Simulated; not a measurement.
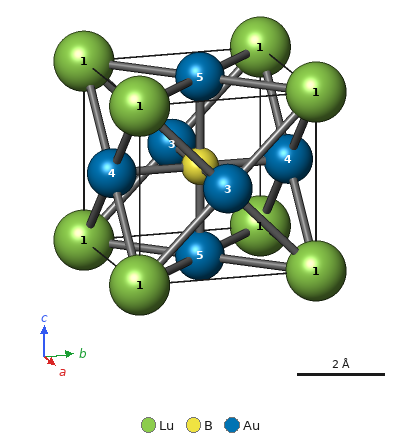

Fig. 1: The input geometry (ball-and-stick view of the cell of the calculation, seen slightly off an axis; atoms are numbered from 1 in the order of the input).

**Run report: LuAu$_{3}$B, geometry relaxation (part 1 of 2)**

System: LuAu$_{3}$B (Pm-3m, 5 atoms in the cell).
Method: DFT with PBE, PAW plane waves, no spin polarisation.

The structure is a generated one, with these elements put on the sites of a known structure type; it need not be a known phase. It belongs to a series of runs on one base structure; here: semilocal partner. Figures and captions count atoms from 1; the log counts them from 0 in places.

Input file
```yaml
crystal:
  lattice:
    - [4.275837, 0.0, 0.0]
    - [0.0, 4.275837, 0.0]
    - [0.0, 0.0, 4.275837]
  atoms:
    - { symbol: Lu, position: [0.0, 0.0, 0.0] }
    - { symbol: B, position: [0.5, 0.5, 0.5] }
    - { symbol: Au, position: [0.0, 0.5, 0.5] }
    - { symbol: Au, position: [0.5, 0.0, 0.5] }
    - { symbol: Au, position: [0.5, 0.5, 0.0] }
  symmetry: { tolerance: 0.0003 }
kpoints:
  mp_grid: { grid: [8, 8, 8], shift: [0, 0, 0] }
magnetization:
  spin_polarized: false
scf:
  occupations: { method: fermi_dirac, width: 0.0212 }
  lower_state_search: "off"
hamiltonian:
  pseudopotentials: { kind: paw }
  xc: pbe
basis:
  ecutwfc: 420
  fft_grid_basis: typed
relax:
  max_steps: 80
  cell: { p_target: 0.0 }
output:
  forces: true
  stress: true
  eigenvalues: true
  bader: true
  populations: true
  elf: true
  write_potential: true
  volumetric_format: npy
  dos:
    e_range: [-12, 8]
    de: 0.05
    projected: { site_lists: { Au: [Au], B: [B], Lu: [Lu] } }
checkpoint:
  read: saved_state
```

Hardware: 2 threads of Arm Neoverse V1, 24 GiB of memory available, shared host.

Command:
```bash
dft run input.yaml --threads 2 --pin off --max-ram 3584MiB --backend cpu --events-out ev --progress --plain --runs-dir out
```

The program's output
```
Warning: checkpoint.read: basis.xc_grid differs: saved 1, current 2 (points along each axis for each point of the dense box; where the key is left out runs that use forces, runs that use the stress, dielectric runs by a finite field, finite-displacement phonons, runs of phonons.displacement_patterns under a GGA or a meta-GGA, phonons by method: dfpt, dielectric runs by the response, runs on support functions, runs on PAW files under a meta-GGA or a hybrid on one, runs at kind: all_electron or under a hybrid on a GGA, runs under a text's formulas of a gradient, and runs on PAW files that evaluate rPW86 or Becke's exchange or LYP's correlation can take a finer level, which can go by the root key accuracy; a number is taken as typed: the saved number, typed, holds this deck to the state's level, where the deck is accepted there); the SCF iterates at this deck's level from the saved density; a trajectory continued from that state goes on on another energy surface; basis.xc_grid: 1, typed and accepted, keeps it on the saved one
Lu: projections on atomic orbitals take those of the free atom [Kr 4d10] 4f14 5s2 5p6 5d1 6s2, of charge +0.00 (hamiltonian.pseudopotentials.projection_atoms); the dataset's partial waves leave at most 5.1e-5 of an orbital's norm unspanned inside its sphere
Engine: dft, aarch64-unknown-linux-gnu
Pseudopotentials: kind: paw
Pseudopotential: Lu, paw, valence charge 25, recommended cutoff 420 eV (normal), Lu.paw
Pseudopotential: B, paw, valence charge 3, recommended cutoff 420 eV (normal), B.paw
Pseudopotential: Au, paw, valence charge 19, recommended cutoff 420 eV (normal), Au.paw
Functional definition: PBE
  parameter kappa = 0.804
  parameter beta = 0.06672455060314922
  exchange = pbe_x(kappa = kappa, mu = beta*pi^2/3)
  correlation = pbe_c(beta = beta)
Crystal: 5 atoms, lattice volume = 78.174 Å³
Basis set: ecut = 420 eV, 1551 PW (Γ), exchange–correlation on 60×60×60 points (8 copies of the dense FFT grid, shifted against one another)
Bands: 51, of which v1, the nominal top of the filled ones, is band 43 counted from 1 (42 counted from 0)
Symmetry: 48 space group operations
Space group: Pm-3m (ITA 221), of the structure as read, at distance tolerance 1.3e-3 Å
k-points: 35 of 512
Non-local potential: Lu, projectors of the file, l = 0: 3, l = 1: 2, l = 2: 2, l = 3: 3
Non-local potential: B, projectors of the file, l = 0: 2, l = 1: 2, l = 2: 1
Non-local potential: Au, projectors of the file, l = 0: 3, l = 1: 2, l = 2: 2, l = 3: 1
PAW form: soft (Blöchl's): semilocal exchange-correlation on the pseudo side does not see the compensation charge
PAW one-centre angular grid: Lu, 590 points (default); XC on 64 Gauss nodes
PAW one-centre angular grid: B, 110 points (default); XC on 64 Gauss nodes
PAW one-centre angular grid: Au, 590 points (default); XC on 64 Gauss nodes
Initial density: read from a saved state, or passed on in memory by an earlier SCF of this step, an earlier step, the calling program or the single point that the run made first
Initial wavefunctions: pseudopotential atomic-orbital guess
Functional: x = pbe(κ = 0.804, μ = 0.2195149727645171), c = pbe(β = 0.06672455060314922)
iter 1 solved again at ethr=6.47e-6 eV; its pass at ethr=3.10e-3 eV (dr2=5.50e-3 eV) is discarded
SCF iter   1: F=—  HF=-54336.649360 eV  |F-HF|=—  |Δ(HF+E_count)|=         —  Δρ=2.72e-3  dr2=5.71e-3  ethr=6.47e-6  ⟨swp⟩=3.0  Hψ=12577  notcnv=0
preconditioner: auto → Resta (q_TF=auto, 2.767 Å⁻¹)  ε∞=9.2  [insulator: Δε(μ)=0.140 eV  Ē_g=11.263 eV  σ=0.021 eV  W_gap=0.70  n_scr=26 (ndim 8)  ℏωp=32.3 eV  f_vac=0.000  D(μ)=2.78/eV (n_scr^D=18)  ε∞_Penn≈9.2]
SCF iter   2: F=—  HF=-54336.648786 eV  |F-HF|=—  |Δ(HF+E_count)|=   5.74e-4  Δρ=1.53e-3  dr2=1.63e-3  ethr=6.47e-6  ⟨swp⟩=2.3  Hψ=2776  notcnv=0
SCF iter   3: F=—  HF=-54336.648909 eV  |F-HF|=—  |Δ(HF+E_count)|=   1.23e-4  Δρ=5.35e-4  dr2=2.19e-4  ethr=1.91e-6  ⟨swp⟩=2.3  Hψ=3103  notcnv=0
SCF iter   4: F=—  HF=-54336.648640 eV  |F-HF|=—  |Δ(HF+E_count)|=   2.69e-4  Δρ=2.77e-4  dr2=4.48e-5  ethr=2.58e-7  ⟨swp⟩=3.0  Hψ=3542  notcnv=0
SCF iter   5: F=—  HF=-54336.648618 eV  |F-HF|=—  |Δ(HF+E_count)|=   2.25e-5  Δρ=9.63e-5  dr2=5.82e-6  ethr=5.27e-8  ⟨swp⟩=2.1  Hψ=3028  notcnv=0
SCF iter   6: F=—  HF=-54336.648618 eV  |F-HF|=—  |Δ(HF+E_count)|=   6.26e-7  Δρ=1.99e-5  dr2=3.51e-7  ethr=6.85e-9  ⟨swp⟩=2.0  Hψ=2910  notcnv=0
SCF iter   7: F=—  HF=-54336.648618 eV  |F-HF|=—  |Δ(HF+E_count)|=   1.29e-7  Δρ=7.30e-6  dr2=4.42e-8  ethr=1.18e-10  ⟨swp⟩=13.6  Hψ=19316  notcnv=0
SCF iter   8: F=-54336.648618 eV  HF=-54336.648618 eV  |F-HF|=4.00e-10  |Δ(HF+E_count)|=   1.15e-8  Δρ=2.14e-6  dr2=4.33e-9  ethr=5.20e-11  ⟨swp⟩=9.9  Hψ=13394  notcnv=0
SCF 1 converged in 8 iterations: F = -54336.648618 eV  dr2 = 4.33e-9
  greatest PAW one-centre occupation: 1.000 electrons in one spin orbital (limit 2), on the Au atom at site 2 (counted from 0), in its partial waves of l = 0
relax step   1: F+E_penalty+E_count = -54336.64861827 eV  Δ(F+E_penalty+E_count) = +0.000e0 eV  max|allowed force component| = 4.380e-28 eV/Å  Δτ_max = 0.0000 Å  P = +23.136 GPa  Ω = 78.174 Å³  (8 SCF iters, dr2 threshold 1.00e-7 eV, accepted)
Crystal: 5 atoms, lattice volume = 90.220 Å³
Basis set: ecut = 420 eV, 1791 PW (Γ), exchange–correlation on 60×60×60 points (8 copies of the dense FFT grid, shifted against one another)
Initial density: handed on by an earlier stage of this run
Initial wavefunctions: those handed on with the density
iter 1 solved again at ethr=1.73e-3 eV; its pass at ethr=3.10e-3 eV (dr2=1.47e0 eV) is discarded
SCF iter   1: F=—  HF=-54337.789401 eV  |F-HF|=—  |Δ(HF+E_count)|=         —  Δρ=2.81e-2  dr2=1.48e0  ethr=1.73e-3  ⟨swp⟩=1.5  Hψ=12868  notcnv=0
preconditioner: auto → Kerker (q_TF=auto, 2.701 Å⁻¹)  [metal: Δε(μ)=0.025 eV  Ē_g=10.599 eV  σ=0.021 eV  W_gap=0.28  n_scr=26 (ndim 8)  ℏωp=30.0 eV  f_vac=0.000  D(μ)=1.20/eV (n_scr^D=6)]
SCF iter   2: F=—  HF=-54337.470314 eV  |F-HF|=—  |Δ(HF+E_count)|=   3.19e-1  Δρ=1.34e-2  dr2=3.91e-1  ethr=1.73e-3  ⟨swp⟩=4.0  Hψ=3492  notcnv=0
preconditioner: auto → Resta (q_TF=auto, 2.701 Å⁻¹)  ε∞=9.1  [insulator: Δε(μ)=0.090 eV  Ē_g=10.572 eV  σ=0.021 eV  W_gap=0.51  n_scr=26 (ndim 8)  ℏωp=30.0 eV  f_vac=0.000  D(μ)=1.47/eV (n_scr^D=6)  ε∞_Penn≈9.1]
SCF iter   3: F=—  HF=-54337.357239 eV  |F-HF|=—  |Δ(HF+E_count)|=   1.13e-1  Δρ=5.33e-3  dr2=5.31e-2  ethr=4.60e-4  ⟨swp⟩=3.9  Hψ=3750  notcnv=0  defer=81
SCF iter   4: F=—  HF=-54337.337221 eV  |F-HF|=—  |Δ(HF+E_count)|=   2.00e-2  Δρ=3.58e-3  dr2=9.04e-3  ethr=6.25e-5  ⟨swp⟩=4.0  Hψ=4643  notcnv=0  defer=81
SCF iter   5: F=—  HF=-54337.332159 eV  |F-HF|=—  |Δ(HF+E_count)|=   5.06e-3  Δρ=1.31e-3  dr2=1.40e-3  ethr=1.06e-5  ⟨swp⟩=3.0  Hψ=4909  notcnv=0  defer=81
SCF iter   6: F=—  HF=-54337.332158 eV  |F-HF|=—  |Δ(HF+E_count)|=   1.52e-6  Δρ=4.09e-4  dr2=1.39e-4  ethr=1.65e-6  ⟨swp⟩=2.6  Hψ=3166  notcnv=0  defer=81
SCF iter   7: F=—  HF=-54337.331992 eV  |F-HF|=—  |Δ(HF+E_count)|=   1.65e-4  Δρ=6.86e-5  dr2=6.13e-6  ethr=1.64e-7  ⟨swp⟩=3.1  Hψ=4048  notcnv=0  defer=81
SCF iter   8: F=—  HF=-54337.331991 eV  |F-HF|=—  |Δ(HF+E_count)|=   1.16e-6  Δρ=1.83e-5  dr2=2.77e-7  ethr=5.88e-10  ⟨swp⟩=19.2  Hψ=23139  notcnv=0
SCF iter   9: F=-54337.331991 eV  HF=-54337.331991 eV  |F-HF|=2.95e-8  |Δ(HF+E_count)|=   1.64e-7  Δρ=3.73e-6  dr2=2.04e-8  ethr=3.25e-10  ⟨swp⟩=11.5  Hψ=17438  notcnv=0
SCF 2 converged in 9 iterations: F = -54337.331991 eV  dr2 = 2.04e-8
  greatest PAW one-centre occupation: 1.000 electrons in one spin orbital (limit 2), on the Au atom at site 3 (counted from 0), in its partial waves of l = 0
relax step   2: F+E_penalty+E_count = -54337.33199104 eV  Δ(F+E_penalty+E_count) = -6.834e-1 eV  max|allowed force component| = 1.182e-29 eV/Å  Δτ_max = 0.0000 Å  P = -1.510 GPa  Ω = 90.220 Å³  energy of the carried Pulay correction = -6.896e-3 eV  (9 SCF iters, dr2 threshold 5.00e-7 eV, accepted)
Crystal: 5 atoms, lattice volume = 89.377 Å³
Basis set: ecut = 420 eV, 1743 PW (Γ), exchange–correlation on 60×60×60 points (8 copies of the dense FFT grid, shifted against one another)
iter 1 solved again at ethr=6.68e-6 eV; its pass at ethr=3.10e-3 eV (dr2=5.68e-3 eV) is discarded
SCF iter   1: F=—  HF=-54337.339353 eV  |F-HF|=—  |Δ(HF+E_count)|=         —  Δρ=1.88e-3  dr2=6.66e-3  ethr=6.68e-6  ⟨swp⟩=3.1  Hψ=10004  notcnv=0
preconditioner: auto → Kerker (q_TF=auto, 2.706 Å⁻¹)  [metal: Δε(μ)=0.025 eV  Ē_g=10.566 eV  σ=0.021 eV  W_gap=0.27  n_scr=26 (ndim 8)  ℏωp=30.2 eV  f_vac=0.000  D(μ)=2.39/eV (n_scr^D=18)]
SCF iter   2: F=—  HF=-54337.337965 eV  |F-HF|=—  |Δ(HF+E_count)|=   1.39e-3  Δρ=8.34e-4  dr2=1.49e-3  ethr=6.68e-6  ⟨swp⟩=2.4  Hψ=3006  notcnv=0
SCF iter   3: F=—  HF=-54337.337608 eV  |F-HF|=—  |Δ(HF+E_count)|=   3.56e-4  Δρ=3.79e-4  dr2=2.80e-4  ethr=1.75e-6  ⟨swp⟩=2.8  Hψ=3614  notcnv=0
SCF iter   4: F=—  HF=-54337.337390 eV  |F-HF|=—  |Δ(HF+E_count)|=   2.18e-4  Δρ=2.38e-4  dr2=6.45e-5  ethr=3.29e-7  ⟨swp⟩=3.0  Hψ=3527  notcnv=0
SCF iter   5: F=—  HF=-54337.337371 eV  |F-HF|=—  |Δ(HF+E_count)|=   1.96e-5  Δρ=7.28e-5  dr2=6.85e-6  ethr=7.59e-8  ⟨swp⟩=3.4  Hψ=4462  notcnv=0
SCF iter   6: F=-54337.337369 eV  HF=-54337.337370 eV  |F-HF|=1.76e-7  |Δ(HF+E_count)|=   1.04e-6  Δρ=2.00e-5  dr2=3.16e-7  ethr=5.88e-10  ⟨swp⟩=15.2  Hψ=23371  notcnv=0
SCF 3 converged in 6 iterations: F = -54337.337369 eV  dr2 = 3.16e-7
  Residual-converged pass: ⟨swp⟩=1.1  Hψ=1959  notcnv=0  max |occ|·‖R‖ = 7.1e-9 eV (tolerance 1.0e-8 eV)  dr2=3.16e-7  dr2_onsite=4.85e-8  max |Δocc| = 2.4e-11
  greatest PAW one-centre occupation: 1.000 electrons in one spin orbital (limit 2), on the Au atom at site 4 (counted from 0), in its partial waves of l = 0
relax step   3: F+E_penalty+E_count = -54337.33736947 eV  Δ(F+E_penalty+E_count) = -5.378e-3 eV  max|allowed force component| = 1.667e-29 eV/Å  Δτ_max = 0.0000 Å  P = -0.353 GPa  Ω = 89.377 Å³  energy of the carried Pulay correction = -6.445e-3 eV  (6 SCF iters, dr2 threshold 5.00e-7 eV, accepted)
Crystal: 5 atoms, lattice volume = 89.123 Å³
iter 1 solved again at ethr=6.12e-7 eV; its pass at ethr=3.10e-3 eV (dr2=5.20e-4 eV) is discarded
SCF iter   1: F=—  HF=-54337.338054 eV  |F-HF|=—  |Δ(HF+E_count)|=         —  Δρ=5.68e-4  dr2=6.17e-4  ethr=6.12e-7  ⟨swp⟩=3.3  Hψ=9394  notcnv=0
preconditioner: auto → Kerker (q_TF=auto, 2.707 Å⁻¹)  [metal: Δε(μ)=0.021 eV  Ē_g=10.583 eV  σ=0.021 eV  W_gap=0.23  n_scr=26 (ndim 8)  ℏωp=30.2 eV  f_vac=0.000  D(μ)=2.38/eV (n_scr^D=18)]
SCF iter   2: F=—  HF=-54337.337929 eV  |F-HF|=—  |Δ(HF+E_count)|=   1.25e-4  Δρ=2.54e-4  dr2=1.39e-4  ethr=6.12e-7  ⟨swp⟩=2.5  Hψ=3150  notcnv=0
SCF iter   3: F=—  HF=-54337.337789 eV  |F-HF|=—  |Δ(HF+E_count)|=   1.40e-4  Δρ=1.13e-4  dr2=2.83e-5  ethr=1.64e-7  ⟨swp⟩=2.4  Hψ=3390  notcnv=0
SCF iter   4: F=—  HF=-54337.337780 eV  |F-HF|=—  |Δ(HF+E_count)|=   8.25e-6  Δρ=6.94e-5  dr2=5.11e-6  ethr=3.32e-8  ⟨swp⟩=3.1  Hψ=3655  notcnv=0
SCF iter   5: F=—  HF=-54337.337778 eV  |F-HF|=—  |Δ(HF+E_count)|=   2.12e-6  Δρ=2.49e-5  dr2=6.52e-7  ethr=6.01e-9  ⟨swp⟩=3.0  Hψ=3906  notcnv=0
SCF iter   6: F=-54337.337778 eV  HF=-54337.337778 eV  |F-HF|=7.47e-8  |Δ(HF+E_count)|=   3.88e-8  Δρ=9.28e-6  dr2=7.69e-8  ethr=3.67e-10  ⟨swp⟩=15.8  Hψ=21242  notcnv=0
SCF 4 converged in 6 iterations: F = -54337.337778 eV  dr2 = 7.69e-8
relax step   4: F+E_penalty+E_count = -54337.33777825 eV  Δ(F+E_penalty+E_count) = -4.088e-4 eV  max|allowed force component| = 8.572e-30 eV/Å  Δτ_max = 0.0000 Å  P = +0.010 GPa  Ω = 89.123 Å³  energy of the carried Pulay correction = -6.309e-3 eV  (6 SCF iters, dr2 threshold 3.12e-7 eV, accepted)
Initial wavefunctions: pseudopotential atomic-orbital guess (no wavefunctions were taken with the density)
iter 1 solved again at ethr=3.28e-8 eV; its pass at ethr=3.10e-3 eV (dr2=2.78e-5 eV) is discarded
SCF iter   1: F=—  HF=-54337.342457 eV  |F-HF|=—  |Δ(HF+E_count)|=         —  Δρ=8.65e-4  dr2=2.45e-5  ethr=3.28e-8  ⟨swp⟩=4.9  Hψ=14915  notcnv=0
preconditioner: auto → Kerker (q_TF=auto, 2.707 Å⁻¹)  [metal: Δε(μ)=0.018 eV  Ē_g=10.584 eV  σ=0.021 eV  W_gap=0.20  n_scr=26 (ndim 8)  ℏωp=30.2 eV  f_vac=0.000  D(μ)=2.35/eV (n_scr^D=18)]
SCF iter   2: F=—  HF=-54337.344189 eV  |F-HF|=—  |Δ(HF+E_count)|=   1.73e-3  Δρ=4.46e-4  dr2=9.12e-6  ethr=2.88e-8  ⟨swp⟩=3.3  Hψ=3357  notcnv=0
SCF iter   3: F=—  HF=-54337.344645 eV  |F-HF|=—  |Δ(HF+E_count)|=   4.56e-4  Δρ=2.43e-4  dr2=2.02e-6  ethr=1.07e-8  ⟨swp⟩=3.0  Hψ=3140  notcnv=0
SCF iter   4: F=—  HF=-54337.344830 eV  |F-HF|=—  |Δ(HF+E_count)|=   1.84e-4  Δρ=1.58e-5  dr2=6.74e-8  ethr=2.37e-9  ⟨swp⟩=2.2  Hψ=3299  notcnv=0
SCF iter   5: F=—  HF=-54337.344830 eV  |F-HF|=—  |Δ(HF+E_count)|=   3.57e-7  Δρ=2.90e-6  dr2=2.88e-9  ethr=7.93e-11  ⟨swp⟩=2.8  Hψ=3543  notcnv=0
SCF iter   6: F=—  HF=-54337.344830 eV  |F-HF|=—  |Δ(HF+E_count)|=   3.46e-9  Δρ=1.44e-6  dr2=2.16e-9  ethr=3.39e-12  ⟨swp⟩=3.0  Hψ=4442  notcnv=0
SCF iter   7: F=—  HF=-54337.344830 eV  |F-HF|=—  |Δ(HF+E_count)|=  5.38e-10  Δρ=5.08e-7  dr2=3.25e-10  ethr=2.54e-12  ⟨swp⟩=2.4  Hψ=3046  notcnv=0
SCF iter   8: F=-54337.344830 eV  HF=-54337.344830 eV  |F-HF|=0.00e0  |Δ(HF+E_count)|=  1.60e-10  Δρ=1.36e-7  dr2=1.69e-11  ethr=1.00e-12  ⟨swp⟩=7.2  Hψ=13077  notcnv=0
SCF 5 converged in 8 iterations: F = -54337.344830 eV  dr2 = 1.69e-11
relax step   5: F+E_penalty+E_count = -54337.34482986 eV  Δ(F+E_penalty+E_count) = -7.052e-3 eV  max|allowed force component| = 8.520e-30 eV/Å  Δτ_max = 0.0000 Å  P = +0.041 GPa  Ω = 89.123 Å³  stress off target by 4.10e-2 GPa  SCF on the basis re-selected at this cell (its energy is not comparable with the rows above)  (8 SCF iters)
```

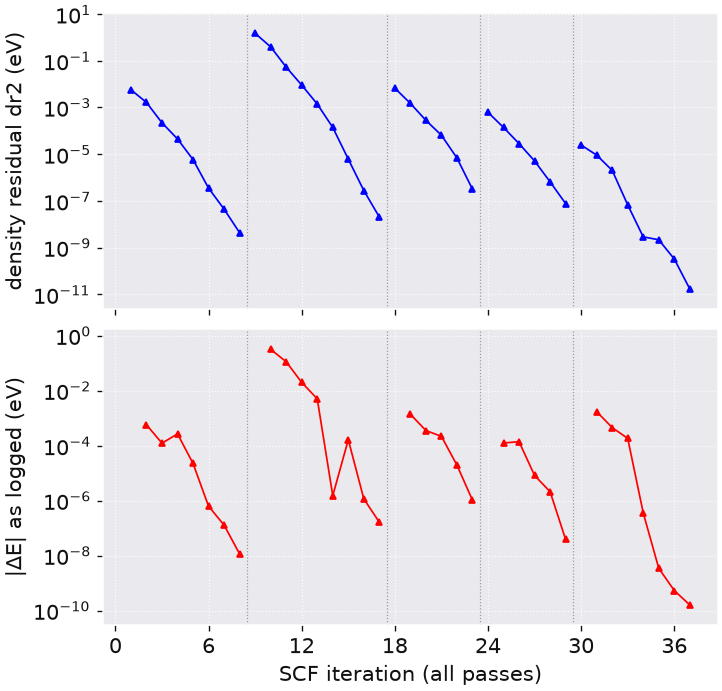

Fig. 2: Convergence of the self-consistent field: density residual dr2 and size of the energy change against the SCF iteration. The dotted lines part the SCF passes of the relaxation: geometry steps, rejected trials and re-solves on a re-selected basis. The 5 passes take 6 to 9 iterations each, 37 in all.

Time and hardware: the run behind this (5 atoms in its input) needed 49 s on 2 threads of Arm Neoverse V1. The machine was shared, so the time is rough. The program was a development build.
